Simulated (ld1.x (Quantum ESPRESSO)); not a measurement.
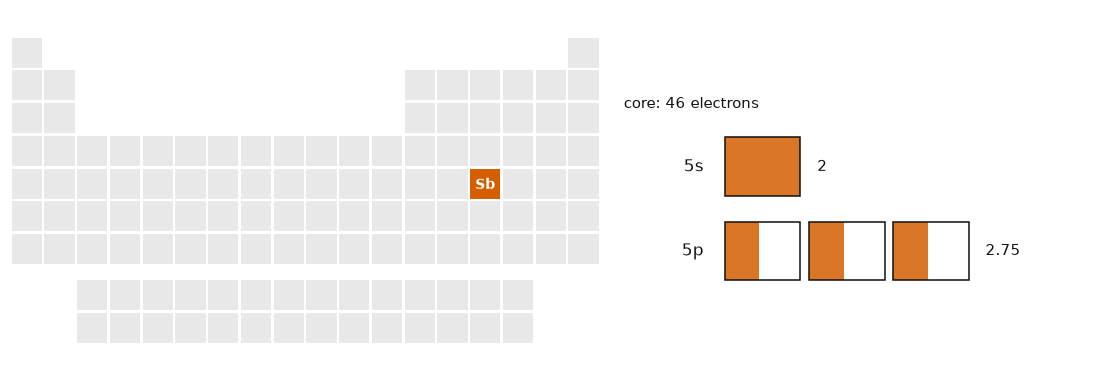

Fig. 1: Left, the place of antimony in the periodic table; right, the valence shells of the reference configuration: a box for each of the 2l + 1 orbitals, shaded by the share of the shell that is filled, with the electron count at the right.

## Pseudopotential generation for Sb (part 1 of 2)

Antimony (Sb, Z = 51), core [Kr] 4d10, reference valence 5s2 5p2.75 (an ion of charge +0.25), valence charge 5. Computed at this level: TM potential, PBE, fully relativistic, made with ld1.x (Quantum ESPRESSO) 7.5.

Input:
```
 &input
   title='Sb', zed=51., rel=2, dft='PBE', iswitch=3,
   config='[Kr] 4d10 5s2 5p2.75 5d-2', rel_dist='average',
   nld=5, rlderiv=2.30, eminld=-3.0, emaxld=5.0, deld=0.02
 /
 &inputp
   pseudotype=2, tm=.true., lloc=1,
   nlcc=.false.,
   file_pseudopw='Sb.UPF', file_wfcaegen='ae.wfc', file_wfcncgen='nc.wfc', file_beta='beta', file_chi='chi'
 /
3
5S  1  0   2.00   0.00  2.05  2.05  0.0
5D  3  2  -2.00   0.15  1.60  1.60  0.0
5P  2  1   2.75   0.00  2.10  2.10  0.0
 &test
   configts(1)='5s2 5p2.75'
 /
```

Input of the test run:
```
 &input
   title='Sb', zed=51., rel=2, dft='PBE', iswitch=2,
   config='[Kr] 4d10 5s2 5p2.75 5d-2', rel_dist='average'
 /
 &test
   file_pseudo='Sb.UPF', nconf=8,
   configts(1)='5s2 5p2.75',
   configts(2)='5s2 5p3',
   configts(3)='5s2 5p2',
   configts(4)='5s2 5p1',
   configts(5)='5s1 5p0',
   configts(6)='5s2 5p3.3',
   configts(7)='5s2 5p0',
   configts(8)='5s2 5p2.5'
 /
```

Run as:
```bash
ld1.x < Sb.in > Sb.out
```

Log:
```
     Program LD1 v.7.5
     --------------------------- All-electron run ----------------------------

     Sb
     dirac relativistic calculation

     atomic number is 51.00
     dft =PBE   lsd =0 sic =0 latt =0  beta=0.20 tr2=1.0E-14
     Exchange-correlation= PBE
                           (   1   4   3   4   0   0   0)
     mesh =1243 r(mesh) =  98.80758 a.u. xmin = -7.00 dx = 0.01250
     1 Ry =  13.60569312 eV, c = 137.03599908

     n l j   nl                  e(Ry)          e(Ha)          e(eV)
     Spin orbit split results
     1 0 0.5 1S 1( 2.00)     -2226.0589     -1113.0295    -30287.0747
     2 0 0.5 2S 1( 2.00)      -338.7569      -169.3784     -4609.0223
     2 1 0.5 2P 1( 2.00)      -316.9179      -158.4590     -4311.8879
     2 1 1.5 2P 1( 4.00)      -298.4097      -149.2048     -4060.0707
     3 0 0.5 3S 1( 2.00)       -66.5343       -33.2671      -905.2449
     3 1 0.5 3P 1( 2.00)       -57.6103       -28.8052      -783.8287
     3 1 1.5 3P 1( 4.00)       -54.1952       -27.0976      -737.3629
     4 0 0.5 4S 1( 2.00)       -11.0750        -5.5375      -150.6835
     4 1 0.5 4P 1( 2.00)        -8.0580        -4.0290      -109.6353
     4 1 1.5 4P 1( 4.00)        -7.4269        -3.7135      -101.0482
     3 2 1.5 3D 1( 4.00)       -38.4439       -19.2219      -523.0553
     3 2 2.5 3D 1( 6.00)       -37.7342       -18.8671      -513.3993
     4 2 1.5 4D 1( 4.00)        -2.6603        -1.3302       -36.1957
     4 2 2.5 4D 1( 6.00)        -2.5689        -1.2845       -34.9523
     5 0 0.5 5S 1( 2.00)        -1.0773        -0.5386       -14.6569
     5 1 0.5 5P 1( 0.92)        -0.5110        -0.2555        -6.9528
     5 1 1.5 5P 1( 1.83)        -0.4640        -0.2320        -6.3136
     Averaged results
     1 0     1S 1( 2.00)     -2226.0589     -1113.0295    -30287.0747
     2 0     2S 1( 2.00)      -338.7569      -169.3784     -4609.0223
     2 1     2P 1( 6.00)      -304.5791      -152.2895     -4144.0097
     3 0     3S 1( 2.00)       -66.5343       -33.2671      -905.2449
     3 1     3P 1( 6.00)       -55.3336       -27.6668      -752.8515
     4 0     4S 1( 2.00)       -11.0750        -5.5375      -150.6835
     4 1     4P 1( 6.00)        -7.6373        -3.8186      -103.9106
     3 2     3D 1(10.00)       -38.0180       -19.0090      -517.2617
     4 2     4D 1(10.00)        -2.6055        -1.3028       -35.4497
     5 0     5S 1( 2.00)        -1.0773        -0.5386       -14.6569
     5 1     5P 1( 2.75)        -0.4797        -0.2399        -6.5267

     final scf error:  4.6E-15 reached in  24 iterations

     Etot =  -12966.896788 Ry,   -6483.448394 Ha, -176423.618449 eV

     Ekin =   13683.611495 Ry,    6841.805747 Ha,  186175.018814 eV
     Encl =  -31480.502443 Ry,  -15740.251221 Ha, -428314.055594 eV
     Eh   =    5171.095416 Ry,    2585.547708 Ha,   70356.337340 eV
     Exc  =    -341.101256 Ry,    -170.550628 Ha,   -4640.919009 eV

     normalization and overlap integrals

     s(1S/1S) =  1.000000  <r> =   0.0284  <r2> =    0.0011  r(max) =   0.0184
     s(2S/2S) =  1.000000  <r> =   0.1222  <r2> =    0.0177  r(max) =   0.1034
     s(2P/2P) =  1.000000  <r> =   0.1033  <r2> =    0.0131  r(max) =   0.0805
     s(2P/2P) =  1.000000  <r> =   0.1087  <r2> =    0.0144  r(max) =   0.0846
     s(3S/3S) =  1.000000  <r> =   0.3302  <r2> =    0.1248  r(max) =   0.2991
     s(3P/3P) =  1.000000  <r> =   0.3208  <r2> =    0.1197  r(max) =   0.2881
     s(3P/3P) =  1.000000  <r> =   0.3321  <r2> =    0.1280  r(max) =   0.2954
     s(4S/4S) =  1.000000  <r> =   0.7908  <r2> =    0.7075  r(max) =   0.7266
     s(4P/4P) =  1.000000  <r> =   0.8325  <r2> =    0.7914  r(max) =   0.7450
     s(4P/4P) =  1.000000  <r> =   0.8617  <r2> =    0.8478  r(max) =   0.7735
     s(3D/3D) =  1.000000  <r> =   0.3033  <r2> =    0.1092  r(max) =   0.2419
     s(3D/3D) =  1.000000  <r> =   0.3069  <r2> =    0.1117  r(max) =   0.2449
     s(4D/4D) =  1.000000  <r> =   1.0223  <r2> =    1.2352  r(max) =   0.8442
     s(4D/4D) =  1.000000  <r> =   1.0356  <r2> =    1.2680  r(max) =   0.8549
     s(5S/5S) =  1.000000  <r> =   2.2111  <r2> =    5.5597  r(max) =   1.9025
     s(5P/5P) =  1.000000  <r> =   2.7607  <r2> =    8.8236  r(max) =   2.2664
     s(5P/5P) =  1.000000  <r> =   2.8890  <r2> =    9.6690  r(max) =   2.3530

     ------------------------ End of All-electron run ------------------------

     --------------------- Generating NC pseudopotential ---------------------

      Generating local pot.: lloc=1, j= 0.50, matching radius rcloc =   2.1000

      Generating local pot.: lloc=1, j= 1.50, matching radius rcloc =   2.1000

     Fully relativistic calculation: |psi|^2

     Wfc 5S LC norm =  0.99991349 SC norm =  0.00008264 missing  0.00000386

      Wfc   5S  rcut= 2.051  Using Troullier-Martins method

      Wfc   5D  rcut= 1.597  Using Troullier-Martins method

      Wfc   5D  rcut= 1.597  Using Troullier-Martins method

     ------------------- End of pseudopotential generation -------------------

     --------------------------- All-electron run ----------------------------

     Sb
     dirac relativistic calculation

     atomic number is 51.00
     dft =PBE   lsd =0 sic =0 latt =0  beta=0.20 tr2=1.0E-14
     Exchange-correlation= PBE
                           (   1   4   3   4   0   0   0)
     mesh =1243 r(mesh) =  98.80758 a.u. xmin = -7.00 dx = 0.01250
     1 Ry =  13.60569312 eV, c = 137.03599908

     n l j   nl                  e(Ry)          e(Ha)          e(eV)
     Spin orbit split results
     1 0 0.5 1S 1( 2.00)     -2226.0589     -1113.0295    -30287.0747
     2 0 0.5 2S 1( 2.00)      -338.7569      -169.3784     -4609.0223
     2 1 0.5 2P 1( 2.00)      -316.9179      -158.4590     -4311.8879
     2 1 1.5 2P 1( 4.00)      -298.4097      -149.2048     -4060.0707
     3 0 0.5 3S 1( 2.00)       -66.5343       -33.2671      -905.2449
     3 1 0.5 3P 1( 2.00)       -57.6103       -28.8052      -783.8287
     3 1 1.5 3P 1( 4.00)       -54.1952       -27.0976      -737.3629
     4 0 0.5 4S 1( 2.00)       -11.0750        -5.5375      -150.6835
     4 1 0.5 4P 1( 2.00)        -8.0580        -4.0290      -109.6353
     4 1 1.5 4P 1( 4.00)        -7.4269        -3.7135      -101.0482
     3 2 1.5 3D 1( 4.00)       -38.4439       -19.2219      -523.0553
     3 2 2.5 3D 1( 6.00)       -37.7342       -18.8671      -513.3993
     4 2 1.5 4D 1( 4.00)        -2.6603        -1.3302       -36.1957
     4 2 2.5 4D 1( 6.00)        -2.5689        -1.2845       -34.9523
     5 0 0.5 5S 1( 2.00)        -1.0773        -0.5386       -14.6569
     5 1 0.5 5P 1( 0.92)        -0.5110        -0.2555        -6.9528
     5 1 1.5 5P 1( 1.83)        -0.4640        -0.2320        -6.3136
     Averaged results
     1 0     1S 1( 2.00)     -2226.0589     -1113.0295    -30287.0747
     2 0     2S 1( 2.00)      -338.7569      -169.3784     -4609.0223
     2 1     2P 1( 6.00)      -304.5791      -152.2895     -4144.0097
     3 0     3S 1( 2.00)       -66.5343       -33.2671      -905.2449
     3 1     3P 1( 6.00)       -55.3336       -27.6668      -752.8515
     4 0     4S 1( 2.00)       -11.0750        -5.5375      -150.6835
     4 1     4P 1( 6.00)        -7.6373        -3.8186      -103.9106
     3 2     3D 1(10.00)       -38.0180       -19.0090      -517.2617
     4 2     4D 1(10.00)        -2.6055        -1.3028       -35.4497
     5 0     5S 1( 2.00)        -1.0773        -0.5386       -14.6569
     5 1     5P 1( 2.75)        -0.4797        -0.2399        -6.5267

     final scf error:  4.6E-15 reached in  24 iterations

     Etot =  -12966.896788 Ry,   -6483.448394 Ha, -176423.618449 eV

     Ekin =   13683.611495 Ry,    6841.805747 Ha,  186175.018814 eV
     Encl =  -31480.502443 Ry,  -15740.251221 Ha, -428314.055594 eV
     Eh   =    5171.095416 Ry,    2585.547708 Ha,   70356.337340 eV
     Exc  =    -341.101256 Ry,    -170.550628 Ha,   -4640.919009 eV

     normalization and overlap integrals

     s(1S/1S) =  1.000000  <r> =   0.0284  <r2> =    0.0011  r(max) =   0.0184
     s(2S/2S) =  1.000000  <r> =   0.1222  <r2> =    0.0177  r(max) =   0.1034
     s(2P/2P) =  1.000000  <r> =   0.1033  <r2> =    0.0131  r(max) =   0.0805
     s(2P/2P) =  1.000000  <r> =   0.1087  <r2> =    0.0144  r(max) =   0.0846
     s(3S/3S) =  1.000000  <r> =   0.3302  <r2> =    0.1248  r(max) =   0.2991
     s(3P/3P) =  1.000000  <r> =   0.3208  <r2> =    0.1197  r(max) =   0.2881
     s(3P/3P) =  1.000000  <r> =   0.3321  <r2> =    0.1280  r(max) =   0.2954
     s(4S/4S) =  1.000000  <r> =   0.7908  <r2> =    0.7075  r(max) =   0.7266
     s(4P/4P) =  1.000000  <r> =   0.8325  <r2> =    0.7914  r(max) =   0.7450
     s(4P/4P) =  1.000000  <r> =   0.8617  <r2> =    0.8478  r(max) =   0.7735
     s(3D/3D) =  1.000000  <r> =   0.3033  <r2> =    0.1092  r(max) =   0.2419
     s(3D/3D) =  1.000000  <r> =   0.3069  <r2> =    0.1117  r(max) =   0.2449
     s(4D/4D) =  1.000000  <r> =   1.0223  <r2> =    1.2352  r(max) =   0.8442
     s(4D/4D) =  1.000000  <r> =   1.0356  <r2> =    1.2680  r(max) =   0.8549
     s(5S/5S) =  1.000000  <r> =   2.2111  <r2> =    5.5597  r(max) =   1.9025
     s(5P/5P) =  1.000000  <r> =   2.7607  <r2> =    8.8236  r(max) =   2.2664
     s(5P/5P) =  1.000000  <r> =   2.8890  <r2> =    9.6690  r(max) =   2.3530

     ------------------------ End of All-electron run ------------------------

     Computing logarithmic derivative in   2.30930
     Computing logarithmic derivative in   2.30930
     Computing the partial wave expansion
     R is outside the sphere for l=    0 j= 0.50
       no projector for channel:   1
       no projector for channel:   1
     R is outside the sphere for l=    2 j= 1.50
     R is outside the sphere for l=    2 j= 2.50

     ---------------------- Testing the pseudopotential ----------------------

     Sb
     dirac relativistic calculation

     atomic number is 51.00   valence charge is  5.00
     dft =PBE   lsd =0 sic =0 latt =0  beta=0.20 tr2=1.0E-14
     mesh =1243 r(mesh) =  98.80758 xmin = -7.00 dx = 0.01250

     n l  j  nl             e AE (Ry)       e PS (Ry)    De AE-PS (Ry)
     1 0 0.5 5S   1( 2.00)       -1.07726       -1.07726        0.00000
     2 1 0.5 5P   1( 0.92)       -0.51102       -0.47878       -0.03224  !
     2 1 1.5 5P   1( 1.83)       -0.46404       -0.47878        0.01475  !

     eps = 2.9E-16  iter = 13

     Etot =  -12966.896788 Ry,   -6483.448394 Ha, -176423.618449 eV
     Etotps =   -10.677926 Ry,      -5.338963 Ha,    -145.280585 eV

     Ekin =       3.135382 Ry,       1.567691 Ha,      42.659045 eV
     Encl =     -19.042884 Ry,      -9.521442 Ha,    -259.091638 eV
     Ehrt =       7.903271 Ry,       3.951636 Ha,     107.529484 eV
     Ecxc =      -2.394574 Ry,      -1.197287 Ha,     -32.579838 eV
     Epseu=      -0.279121 Ry,      -0.139561 Ha,      -3.797638 eV

     ---------------------- End of pseudopotential test ----------------------
```

Output of the test run (extracts):
```
     ---------------------- Testing the pseudopotential ----------------------

     Sb
     dirac relativistic calculation

     atomic number is 51.00   valence charge is  5.00
     dft =PBE   lsd =0 sic =0 latt =0  beta=0.20 tr2=1.0E-14
     mesh =1243 r(mesh) =  98.80758 xmin = -7.00 dx = 0.01250

     n l  j  nl             e AE (Ry)       e PS (Ry)    De AE-PS (Ry)
     1 0 0.5 5S   1( 2.00)       -1.07726       -1.07726        0.00000
     2 1 0.5 5P   1( 0.92)       -0.51102       -0.47878       -0.03224  !
     2 1 1.5 5P   1( 1.83)       -0.46404       -0.47878        0.01475  !

     eps = 2.9E-16  iter = 13

     Etot =  -12966.896788 Ry,   -6483.448394 Ha, -176423.618449 eV
     Etotps =   -10.677926 Ry,      -5.338963 Ha,    -145.280585 eV

     Ekin =       3.135382 Ry,       1.567691 Ha,      42.659045 eV
     Encl =     -19.042884 Ry,      -9.521442 Ha,    -259.091638 eV
     Ehrt =       7.903271 Ry,       3.951636 Ha,     107.529484 eV
     Ecxc =      -2.394574 Ry,      -1.197287 Ha,     -32.579838 eV
     Epseu=      -0.279121 Ry,      -0.139561 Ha,      -3.797638 eV

     ---------------------- End of pseudopotential test ----------------------

     ---------------------- Testing the pseudopotential ----------------------

     Sb
     dirac relativistic calculation

     atomic number is 51.00   valence charge is  5.00
     dft =PBE   lsd =0 sic =0 latt =0  beta=0.20 tr2=1.0E-14
     mesh =1243 r(mesh) =  98.80758 xmin = -7.00 dx = 0.01250

     n l  j  nl             e AE (Ry)       e PS (Ry)    De AE-PS (Ry)
     1 0 0.5 5S   1( 2.00)       -0.94214       -0.94211       -0.00003
     2 1 0.5 5P   1( 1.00)       -0.38564       -0.35493       -0.03071  !
     2 1 1.5 5P   1( 2.00)       -0.34097       -0.35493        0.01396  !

     eps = 2.9E-15  iter = 13

     Etot =  -12967.001108 Ry,   -6483.500554 Ha, -176425.037803 eV
     Etotps =   -10.782017 Ry,      -5.391009 Ha,    -146.696816 eV
     dEtot_ae =      -0.104321 Ry
     dEtot_ps =      -0.104091 Ry,   Delta E=      -0.000229 Ry

     Ekin =       3.204319 Ry,       1.602160 Ha,      43.596988 eV
     Encl =     -19.770232 Ry,      -9.885116 Ha,    -268.987713 eV
     Ehrt =       8.561577 Ry,       4.280788 Ha,     116.486186 eV
     Ecxc =      -2.501228 Ry,      -1.250614 Ha,     -34.030940 eV
     Epseu=      -0.276453 Ry,      -0.138227 Ha,      -3.761336 eV

     ---------------------- End of pseudopotential test ----------------------

     ---------------------- Testing the pseudopotential ----------------------

     Sb
     dirac relativistic calculation

     atomic number is 51.00   valence charge is  5.00
     dft =PBE   lsd =0 sic =0 latt =0  beta=0.20 tr2=1.0E-14
     mesh =1243 r(mesh) =  98.80758 xmin = -7.00 dx = 0.01250

     n l  j  nl             e AE (Ry)       e PS (Ry)    De AE-PS (Ry)
     1 0 0.5 5S   1( 2.00)       -1.51601       -1.51626        0.00025
     2 1 0.5 5P   1( 0.67)       -0.91870       -0.88177       -0.03693  !
     2 1 1.5 5P   1( 1.33)       -0.86451       -0.88177        0.01726  !

     eps = 6.3E-15  iter = 16

     Etot =  -12966.388619 Ry,   -6483.194309 Ha, -176416.704460 eV
     Etotps =   -10.170411 Ry,      -5.085206 Ha,    -138.375495 eV
     dEtot_ae =       0.508169 Ry
     dEtot_ps =       0.507515 Ry,   Delta E=       0.000654 Ry

     Ekin =       2.839017 Ry,       1.419508 Ha,      38.626789 eV
     Encl =     -16.644975 Ry,      -8.322487 Ha,    -226.466419 eV
     Ehrt =       5.965793 Ry,       2.982897 Ha,      81.168751 eV
     Ecxc =      -2.042741 Ry,      -1.021370 Ha,     -27.792903 eV
     Epseu=      -0.287506 Ry,      -0.143753 Ha,      -3.911712 eV

     ---------------------- End of pseudopotential test ----------------------

     ---------------------- Testing the pseudopotential ----------------------

     Sb
     dirac relativistic calculation

     atomic number is 51.00   valence charge is  5.00
     dft =PBE   lsd =0 sic =0 latt =0  beta=0.20 tr2=1.0E-14
     mesh =1243 r(mesh) =  98.80758 xmin = -7.00 dx = 0.01250

     n l  j  nl             e AE (Ry)       e PS (Ry)    De AE-PS (Ry)
     1 0 0.5 5S   1( 2.00)       -2.16123       -2.16155        0.00033
     2 1 0.5 5P   1( 0.33)       -1.52015       -1.47596       -0.04418  !
     2 1 1.5 5P   1( 0.67)       -1.45581       -1.47596        0.02015  !

     eps = 7.5E-15  iter = 16

     Etot =  -12965.213480 Ry,   -6482.606740 Ha, -176400.715889 eV
     Etotps =    -8.996161 Ry,      -4.498080 Ha,    -122.399001 eV
     dEtot_ae =       1.683307 Ry
     dEtot_ps =       1.681765 Ry,   Delta E=       0.001542 Ry

     Ekin =       2.240190 Ry,       1.120095 Ha,      30.479337 eV
     Encl =     -13.047276 Ry,      -6.523638 Ha,    -177.517231 eV
     Ehrt =       3.636206 Ry,       1.818103 Ha,      49.473105 eV
     Ecxc =      -1.527919 Ry,      -0.763960 Ha,     -20.788399 eV
     Epseu=      -0.297362 Ry,      -0.148681 Ha,      -4.045813 eV

     ---------------------- End of pseudopotential test ----------------------

     ---------------------- Testing the pseudopotential ----------------------

     Sb
     dirac relativistic calculation

     atomic number is 51.00   valence charge is  5.00
     dft =PBE   lsd =0 sic =0 latt =0  beta=0.20 tr2=1.0E-14
     mesh =1243 r(mesh) =  98.80758 xmin = -7.00 dx = 0.01250

     n l  j  nl             e AE (Ry)       e PS (Ry)    De AE-PS (Ry)
     1 0 0.5 5S   1( 1.00)       -3.65815       -3.62271       -0.03544  !
     2 1 0.5 5P   1( 0.00)       -2.92159       -2.82651       -0.09508  !
     2 1 1.5 5P   1( 0.00)       -2.83401       -2.82651       -0.00750  !

     eps = 5.3E-15  iter = 16

     Etot =  -12960.161907 Ry,   -6480.080954 Ha, -176331.985732 eV
     Etotps =    -3.964141 Ry,      -1.982071 Ha,     -53.934893 eV
     dEtot_ae =       6.734881 Ry
     dEtot_ps =       6.713785 Ry,   Delta E=       0.021096 Ry

     Ekin =       0.749256 Ry,       0.374628 Ha,      10.194147 eV
     Encl =      -4.602850 Ry,      -2.301425 Ha,     -62.624964 eV
     Ehrt =       0.460828 Ry,       0.230414 Ha,       6.269885 eV
     Ecxc =      -0.423178 Ry,      -0.211589 Ha,      -5.757635 eV
     Epseu=      -0.148197 Ry,      -0.074099 Ha,      -2.016326 eV

     ---------------------- End of pseudopotential test ----------------------

     ---------------------- Testing the pseudopotential ----------------------

     Sb
     dirac relativistic calculation

     atomic number is 51.00   valence charge is  5.00
     dft =PBE   lsd =0 sic =0 latt =0  beta=0.20 tr2=1.0E-14
     mesh =1243 r(mesh) =  98.80758 xmin = -7.00 dx = 0.01250

     n l  j  nl             e AE (Ry)       e PS (Ry)    De AE-PS (Ry)
     1 0 0.5 5S   1( 2.00)       -0.78919       -0.78912       -0.00007
     2 1 0.5 5P   1( 1.10)       -0.24371       -0.21480       -0.02891  !
     2 1 1.5 5P   1( 2.20)       -0.20178       -0.21480        0.01302  !

     eps = 4.1E-15  iter = 14

     Etot =  -12967.086600 Ry,   -6483.543300 Ha, -176426.200977 eV
     Etotps =   -10.867227 Ry,      -5.433614 Ha,    -147.856160 eV
     dEtot_ae =      -0.189812 Ry
     dEtot_ps =      -0.189301 Ry,   Delta E=      -0.000511 Ry

     Ekin =       3.266905 Ry,       1.633453 Ha,      44.448511 eV
     Encl =     -20.585337 Ry,     -10.292668 Ha,    -280.077777 eV
     Ehrt =       9.344413 Ry,       4.672206 Ha,     127.137210 eV
     Ecxc =      -2.619703 Ry,      -1.309852 Ha,     -35.642876 eV
     Epseu=      -0.273505 Ry,      -0.136753 Ha,      -3.721228 eV

     ---------------------- End of pseudopotential test ----------------------
```

(Continued in part 2.) Outcome of the run: generated, with a ghost state; no spin-orbit splitting in 5p; the pseudo-atom misses its reference levels by up to 0.44 eV (5p).

Cost: the run behind this took 1.6 s on one thread (processor not recorded).
